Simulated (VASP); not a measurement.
## Run report: Ru, potential calculation

- system: Ru (2 atoms in the cell)
- method: Kohn-Sham DFT of a periodic cell, PBEsol with D4, VASP PAW PBE potentials, recommended, no spin polarisation (VASP 6.6.1)

The structure was built on a prototype by a generator; it need not be a known phase. It belongs to a series of runs on one base structure; here: ladder = pbesol-d4.

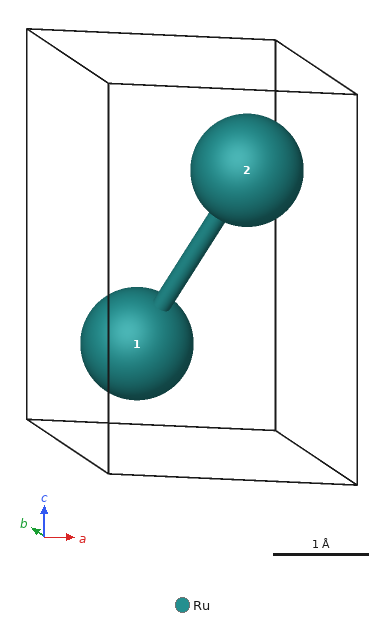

Fig. 1: The input geometry (ball-and-stick view of the cell of the calculation, seen slightly off an axis; atoms are numbered from 1 in the order of the input).

### INCAR
```
SYSTEM = Ru
  ALGO = Fast
  EDIFF = 1E-6
  ENCUT = 520
  GGA = PS
  ISIF = 2
  ISMEAR = 1
  IVDW = 13
  LASPH = .TRUE.
  LCHARG = .TRUE.
  LREAL = .FALSE.
  LVHAR = .TRUE.
  LWAVE = .FALSE.
  NELM = 80
  PREC = Accurate
  SIGMA = 0.1
```

### KPOINTS
```
k-points
0
G
  18 18 10
  0 0 0
```

### POSCAR
```
Ru                                      
1.0
    2.6796954325      0.0000000000      0.0000000000
   -1.3398477163      2.3206843227      0.0000000000
    0.0000000000      0.0000000000      4.2401473843
  Ru            
     2
Direct
     0.3333333300000021    0.6666666699999979    0.2500000000000000
     0.6666666699999979    0.3333333300000021    0.7500000000000000
```

Run on 1 thread of Intel Xeon (Sapphire Rapids), 64 GiB of memory available, shared host.

Command:
```bash
cat potpaw_PBE.64/Ru_pv/POTCAR > POTCAR
mpirun -np 1 vasp_std > vasp.out
```

### OSZICAR
```
N       E                     dE             d eps       ncg     rms          rms(c)
DAV:   1     0.285427853118E+03    0.28543E+03   -0.18133E+04  8008   0.174E+03
DAV:   2    -0.151293871636E+02   -0.30056E+03   -0.29481E+03  8442   0.499E+02
DAV:   3    -0.218419481437E+02   -0.67126E+01   -0.65126E+01  8396   0.796E+01
DAV:   4    -0.219109970140E+02   -0.69049E-01   -0.68938E-01  9614   0.716E+00
DAV:   5    -0.219121437380E+02   -0.11467E-02   -0.11467E-02  8618   0.846E-01    0.207E+01
RMM:   6    -0.204446854007E+02    0.14675E+01   -0.36018E+00  7992   0.181E+01    0.546E+00
RMM:   7    -0.203464447922E+02    0.98241E-01   -0.61054E-01  8030   0.613E+00    0.946E-01
RMM:   8    -0.203399062034E+02    0.65386E-02   -0.33926E-02  8169   0.192E+00    0.661E-01
RMM:   9    -0.203376224457E+02    0.22838E-02   -0.49239E-03  8210   0.660E-01    0.981E-02
RMM:  10    -0.203375874778E+02    0.34968E-04   -0.58209E-04  8423   0.281E-01    0.116E-02
RMM:  11    -0.203375989710E+02   -0.11493E-04   -0.13193E-04  9479   0.919E-02    0.128E-02
RMM:  12    -0.203376005057E+02   -0.15347E-05   -0.22352E-05 10110   0.369E-02    0.655E-03
RMM:  13    -0.203375997393E+02    0.76638E-06   -0.36720E-06  6705   0.196E-02
   1 F= -.20963623E+02 E0= -.20963429E+02  d E =-.581464E-03
```

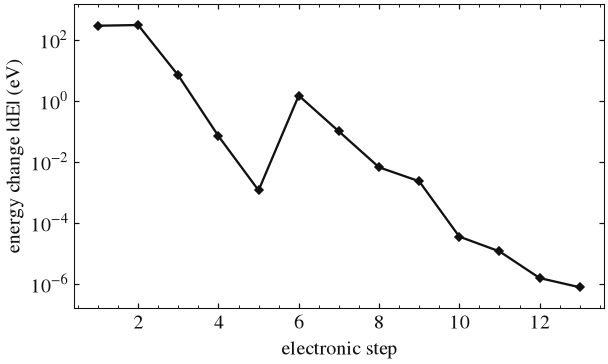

Fig. 2: Convergence of the self-consistent field: energy change |dE| against the electronic step. It takes 13 electronic steps. The density is held fixed in the first few steps, and dE rises again when its update begins.

### Parts of OUTCAR
```
SYSTEM = Ru
   EDIFF = 1E-6
   ENCUT = 520
   GGA = PS
   ISIF = 2
   ISMEAR = 1
   IVDW = 13
   LASPH = .TRUE.
   LREAL = .FALSE.
   NELM = 80
   PREC = Accurate

 ion  position               nearest neighbor table
   1  0.333  0.667  0.250-   2 2.62   2 2.62   2 2.62   2 2.62   2 2.62   2 2.62
   2  0.667  0.333  0.750-   1 2.62   1 2.62   1 2.62   1 2.62   1 2.62   1 2.62

  LATTYP: Found a hexagonal cell.
 ALAT       =     2.6796954325
 C/A-ratio  =     1.5823243690

  Lattice vectors:

 A1 = (   2.6796954325,   0.0000000000,   0.0000000000)
 A2 = (  -1.3398477163,   2.3206843227,   0.0000000000)
 A3 = (   0.0000000000,   0.0000000000,   4.2401473843)

Analysis of symmetry for initial positions (statically):
=====================================================================
 Subroutine PRICEL returns:
 Original cell was already a primitive cell.

 Routine SETGRP: Setting up the symmetry group for a
 hexagonal supercell.

 Subroutine GETGRP returns: Found 24 space group operations
 (whereof 12 operations were pure point group operations)
 out of a pool of 24 trial point group operations.

The static configuration has the point symmetry D_3d.
 The point group associated with its full space group is D_6h.

Analysis of symmetry for dynamics (positions and initial velocities):
=====================================================================
 Subroutine PRICEL returns:
 Original cell was already a primitive cell.

 Routine SETGRP: Setting up the symmetry group for a
 hexagonal supercell.

 Subroutine GETGRP returns: Found 24 space group operations
 (whereof 12 operations were pure point group operations)
 out of a pool of 24 trial point group operations.

The dynamic configuration has the point symmetry D_3d.
 The point group associated with its full space group is D_6h.

 Subroutine INISYM returns: Found 24 space group operations
 (whereof 12 operations are pure point group operations),
 and found     1 'primitive' translations

----------------------------------------------------------------------------------------

                                     Primitive cell

  volume of cell :      26.3683

  direct lattice vectors                    reciprocal lattice vectors
     2.679695432  0.000000000  0.000000000     0.373176738  0.215453690  0.000000000
    -1.339847716  2.320684323  0.000000000     0.000000000  0.430907379  0.000000000
     0.000000000  0.000000000  4.240147384     0.000000000  0.000000000  0.235840859

  length of vectors
     2.679695432  2.679695436  4.240147384     0.430907380  0.430907379  0.235840859

  position of ions in fractional coordinates (direct lattice)
     0.333333330  0.666666670  0.250000000
     0.666666670  0.333333330  0.750000000

  ion indices of the primitive-cell ions
   primitive index   ion index
                 1           1
                 2           2

----------------------------------------------------------------------------------------

 KPOINTS: k-points

Automatic generation of k-mesh.
 Grid dimensions read from file:
 generate k-points for:   18   18   10

 Generating k-lattice:

  Cartesian coordinates                     Fractional coordinates (reciprocal lattice)
     0.020732041  0.011969649  0.000000000     0.055555556  0.000000000  0.000000000
     0.000000000  0.023939299  0.000000000     0.000000000  0.055555556  0.000000000
     0.000000000  0.000000000  0.023584086     0.000000000  0.000000000  0.100000000

  Length of vectors
     0.023939299  0.023939299  0.023584086

  Shift w.r.t. Gamma in fractional coordinates (k-lattice)
     0.000000000  0.000000000  0.000000000

 Subroutine IBZKPT returns following result:
 ===========================================

 Found    222 irreducible k-points:

 Following reciprocal coordinates:
            Coordinates               Weight
  0.000000  0.000000  0.000000      1.000000
  0.055556  0.000000  0.000000      6.000000
  0.111111  0.000000  0.000000      6.000000
  0.166667 -0.000000  0.000000      6.000000
  0.222222 -0.000000  0.000000      6.000000
  0.277778  0.000000  0.000000      6.000000
  0.333333  0.000000  0.000000      6.000000
  0.388889 -0.000000  0.000000      6.000000
  0.444444 -0.000000  0.000000      6.000000
  0.500000  0.000000  0.000000      3.000000
  0.055556  0.055556  0.000000      6.000000
  0.111111  0.055556  0.000000     12.000000
  0.166667  0.055556  0.000000     12.000000
  0.222222  0.055556  0.000000     12.000000
  0.277778  0.055556  0.000000     12.000000
  0.333333  0.055556  0.000000     12.000000
  0.388889  0.055556  0.000000     12.000000
  0.444444  0.055556  0.000000     12.000000
  0.111111  0.111111  0.000000      6.000000
  0.166667  0.111111  0.000000     12.000000
  0.222222  0.111111  0.000000     12.000000
  0.277778  0.111111  0.000000     12.000000
  0.333333  0.111111  0.000000     12.000000
  0.388889  0.111111  0.000000     12.000000
 [... further k-points ...]
   k-points           NKPTS =    222   k-points in BZ     NKDIM =    222   number of bands    NBANDS=     18
   number of dos      NEDOS =    301   number of ions     NIONS =      2
   total plane-waves  NPLWV =  12800
   dimension x,y,z NGX =    20 NGY =   20 NGZ =   32
   dimension x,y,z NGXF=    40 NGYF=   40 NGZF=   64
   ions per type =               2
   NGX,Y,Z   is equivalent  to a cutoff of  12.41, 12.41, 12.55 a.u.
   NGXF,Y,Z  is equivalent  to a cutoff of  24.82, 24.82, 25.09 a.u.
 SYSTEM =  Ru
   PREC   = accura    normal or accurate (medium, high low for compatibility)
   ISTART =      0    job   : 0-new  1-cont  2-samecut
   ICHARG =      2    charge: 1-file 2-atom 10-const
   ISPIN  =      1    spin polarized calculation?
   LNONCOLLINEAR =      F non collinear calculations
   LSORBIT =      F    spin-orbit coupling
   LASPH  =      T    aspherical Exc in radial PAW
   ENCUT  =  520.0 eV  38.22 Ry    6.18 a.u.   4.98  4.98  7.88*2*pi/ulx,y,z
   NELM   =     80;   NELMIN=  2; NELMDL= -5     # of ELM steps
   EDIFF  = 0.1E-05   stopping-criterion for ELM
   LREAL  =      F    real-space projection
   EDIFFG = 0.1E-04   stopping-criterion for IOM
   NSW    =      0    number of steps for IOM
   IBRION =     -1    ionic relax: 0-MD 1-quasi-New 2-CG
   NFREE  =      0    steps in history (QN), initial steepest desc. (CG)
   ISIF   =      2    stress and relaxation
   ISYM   =      2    0-nonsym 1-usesym 2-fastsym
   POTIM  = 0.5000    time-step for ionic-motion
   TEBEG  =    0.0;   TEEND  =   0.0 temperature during run
   PSTRESS=    0.0 pullay stress
   NELECT =      28.0000    total number of electrons
   NUPDOWN=      -1.0000    fix difference up-down
   EMIN   =  10.00;   EMAX   =-10.00  energy-range for DOS
   EFERMI =   0.00;   METHOD = LEGACY
   ISMEAR =     1;   SIGMA  =   0.10  broadening in eV -4-tet -1-fermi 0-gaus
   EFERMI_NEDOS =   21; number of points for ismear=-14 and -15
   IALGO  =     68    algorithm
   IMIX   =      4    mixing-type and parameters
     AMIX     =   0.40;   BMIX     =  1.00
     AMIX_MAG =   1.60;   BMIX_MAG =  1.00
  volume/ion in A,a.u.               =      13.18        88.97
  Fermi-wavevector in a.u.,A,eV,Ry     =   1.670193  3.156207 37.954064  2.789545
  Thomas-Fermi vector in A             =   2.755734
   LORBIT       =      0    0 simple, 1 ext, 2 COOP (PROOUT), +10 PAW based schemes
   GGA     = PS    functional components
   LHFCALC =     F    Hartree Fock is set to
   AEXX    =    0.0000 exact exchange contribution
   IVDW    =    13    specifies the selected vdW correction
   VDW_S6         =  1.00000000  s6, scaling of the dipole-dipole dispersion
   VDW_S8         =  1.71885698  s8, scaling of the dipole-quadrupole dispersion
   VDW_A1         =  0.47901421  a1, scaling of the critical radii
   VDW_A2         =  5.96771589  a2, offset of the critical radii
   VDW_S9         =  1.00000000  s9, scaling of the three-body dispersion
   VDW_RADIUS     = 31.75063494  two-body interaction cutoff (in Angstroms)
   VDW_CNRADIUS   = 15.87531747  CN, coordination number cutoff (in Angstroms)
   LEPSILON=     F    determine dielectric tensor
   LRPA    =     F    only Hartree local field effects (RPA)
 non-spin polarized calculation
 RMM-DIIS sequential band-by-band and
 Methfessel and Paxton  Order N= 1 SIGMA  =   0.10
  energy-cutoff  :      520.00
  volume of cell :       26.37
 maximum number of plane-waves:       732
 NGX is ok and might be reduce to    20
   NGX =  9   NGY =  9   NGZ = 15

 number of electron      27.9999993 magnetization

 Free energy of the ion-electron system (eV)
  ---------------------------------------------------
  ext. energy  EPLUGINS =         0.00000000
  ---------------------------------------------------
  free energy    TOTEN  =       -20.33759974 eV

  energy without entropy =      -20.33701828  energy(sigma->0) =      -20.33740592

 E-fermi :  13.2311     XC(G=0): -14.4629     alpha+bet :-20.6166

 val. band max:       13.2255325292   @ k =   0.3333   0.1111   0.3000
 cond. band min:      13.2332262928   @ k =   0.1667  -0.0000   0.4000
 fundamental gap:      0.0076937635
 Fermi energy:        13.2310988689

 k-point     1 :       0.0000    0.0000    0.0000
  band No.  band energies     occupation
      1     -30.4743      2.00000
      2     -29.4389      2.00000
      3     -29.4389      2.00000
      4     -29.2515      2.00000
      5     -29.2515      2.00000
      6     -29.2074      2.00000
      7       4.9971      2.00000
      8       6.7694      2.00000
      9      10.5202      2.00000
     10      10.5202      2.00000
     11      10.7076      2.00000
     12      11.2401      2.00000
     13      11.2401      2.00000
     14      11.7915      2.00000
     15      11.7915      2.00000
     16      14.4915     -0.00000
     17      14.4915     -0.00000
     18      14.5139     -0.00000

 k-point     2 :       0.0556    0.0000    0.0000
  band No.  band energies     occupation
      1     -30.4626      2.00000
      2     -29.4641      2.00000
      3     -29.4474      2.00000
      4     -29.2778      2.00000
      5     -29.2549      2.00000
      6     -29.2128      2.00000
      7       5.1161      2.00000
      8       6.8616      2.00000
      9      10.2651      2.00000
     10      10.6175      2.00000
     11      10.9325      2.00000
     12      11.1858      2.00000
     13      11.3299      2.00000
     14      11.6729      2.00000
     15      11.7157      2.00000
     16      13.3535     -0.07092
     17      14.5397     -0.00000
     18      15.8108      0.00000

 k-point     3 :       0.1111    0.0000    0.0000
  band No.  band energies     occupation
      1     -30.4283      2.00000
      2     -29.5364      2.00000
      3     -29.4715      2.00000
      4     -29.3527      2.00000
      5     -29.2649      2.00000
      6     -29.2290      2.00000
      7       5.4597      2.00000
      8       7.1141      2.00000
      9       9.9020      2.00000
     10      10.9048      2.00000
     11      11.0109      2.00000
     12      11.2351      2.00000
     13      11.2807      2.00000
     14      11.5139      2.00000
     15      11.5944      2.00000
     16      12.5205      2.00000
     17      14.6620     -0.00000
     18      17.2088      0.00000

 k-point     4 :       0.1667   -0.0000    0.0000
  band No.  band energies     occupation
      1     -30.3733      2.00000
      2     -29.6472      2.00000
      3     -29.5073      2.00000
      4     -29.4653      2.00000
      5     -29.2811      2.00000
      6     -29.2560      2.00000
      7       5.9825      2.00000
      8       7.4390      2.00000
      9       9.5668      2.00000
     10      10.4707      2.00000
     11      10.8331      2.00000
     12      11.2395      2.00000
     13      11.3676      2.00000
     14      11.6878      2.00000
     15      12.0182      2.00000
     16      12.0640      2.00000
     17      14.8142     -0.00000
     18      18.6592      0.00000

 k-point     5 :       0.2222   -0.0000    0.0000
  band No.  band energies     occupation
      1     -30.3011      2.00000
      2     -29.7831      2.00000
      3     -29.5998      2.00000
      4     -29.5500      2.00000
      5     -29.3021      2.00000
      6     -29.2939      2.00000
      7       6.5895      2.00000
      8       7.6527      2.00000
      9       9.4274      2.00000
     10       9.6416      2.00000
     11      10.7259      2.00000
     12      10.9429      2.00000
     13      11.7709      2.00000
     14      11.9790      2.00000
     15      12.2358      2.00000
     16      12.5740      2.00000
     17      14.9604     -0.00000
     18      20.1289      0.00000

 [... the levels of 18 k-points are left out ...]

 k-point    24 :       0.3889    0.1111    0.0000
  band No.  band energies     occupation
      1     -30.2178      2.00000
      2     -30.0142      2.00000
      3     -29.9422      2.00000
      4     -29.7363      2.00000
      5     -29.5281      2.00000
      6     -29.4430      2.00000
      7       7.2126      2.00000
      8       7.5626      2.00000
      9       7.9407      2.00000
     10      10.0446      2.00000
     11      10.6985      2.00000
     12      11.0284      2.00000
     13      11.6151      2.00000
     14      14.4514     -0.00000
     15      14.8018     -0.00000
     16      15.1130     -0.00000
     17      17.1470      0.00000
     18      20.8716      0.00000

 [... further k-points ...]

------------------------ aborting loop because EDIFF is reached ----------------------------------------

  DFT-D4 for vdW energy calculation

  Edisp (eV):   -0.62602

  FORCE on cell =-STRESS in cart. coord.  units (eV):
  Direction    XX          YY          ZZ          XY          YZ          ZX
  --------------------------------------------------------------------------------------
  -------------------------------------------------------------------------------------
  Total       0.01556     0.01556     0.01934    -0.00000    -0.00000     0.00000
  in kB       0.94550     0.94550     1.17525    -0.00000    -0.00000     0.00000
  external pressure =        1.02 kB  Pullay stress =        0.00 kB

 VOLUME and BASIS-vectors are now :
 -----------------------------------------------------------------------------
  energy-cutoff  :      520.00
  volume of cell :       26.37
      direct lattice vectors                 reciprocal lattice vectors
     2.679695432  0.000000000  0.000000000     0.373176738  0.215453690  0.000000000
    -1.339847716  2.320684323  0.000000000     0.000000000  0.430907379  0.000000000
     0.000000000  0.000000000  4.240147384     0.000000000  0.000000000  0.235840859

 POSITION                                       TOTAL-FORCE (eV/Angst)
 -----------------------------------------------------------------------------------
     -0.00000      1.54712      1.06004         0.000000      0.000000      0.000000
      1.33985      0.77356      3.18011        -0.000000     -0.000000      0.000000
 -----------------------------------------------------------------------------------
    total drift:                               -0.000004      0.000002     -0.000000

  FREE ENERGIE OF THE ION-ELECTRON SYSTEM (eV)
  ---------------------------------------------------
  free  energy   TOTEN  =       -20.9636233103 eV

  energy  without entropy=      -20.9630418466  energy(sigma->0) =      -20.96342949
```

### CONTCAR
```
Ru
   1.00000000000000
     2.6796954325000000    0.0000000000000000    0.0000000000000000
    -1.3398477163000000    2.3206843227000000    0.0000000000000000
     0.0000000000000000    0.0000000000000000    4.2401473843000002
  Ru
     2
Direct
     0.3333333300000021    0.6666666699999979    0.2500000000000000
     0.6666666699999979    0.3333333300000021    0.7500000000000000

  0.00000000E+00  0.00000000E+00  0.00000000E+00
  0.00000000E+00  0.00000000E+00  0.00000000E+00
```

### Results in brief

| quantity | value |
| --- | --- |
| outcome | converged |
| space group (tolerance 0.01 Å) | P6₃/mmc (194) |
| electrons treated | 28 |
| free energy | −20.9636 eV |
| dispersion energy | −0.6260 eV |
| Fermi energy of the self-consistent step | 13.231 eV |
| gap on the k-point mesh | none (metallic) |
| pressure | 0.10 GPa |
| largest force (length of the vector) | under 0.001 eV/Å |
| wall time | 47 s |
| peak memory | 0.2 GiB |
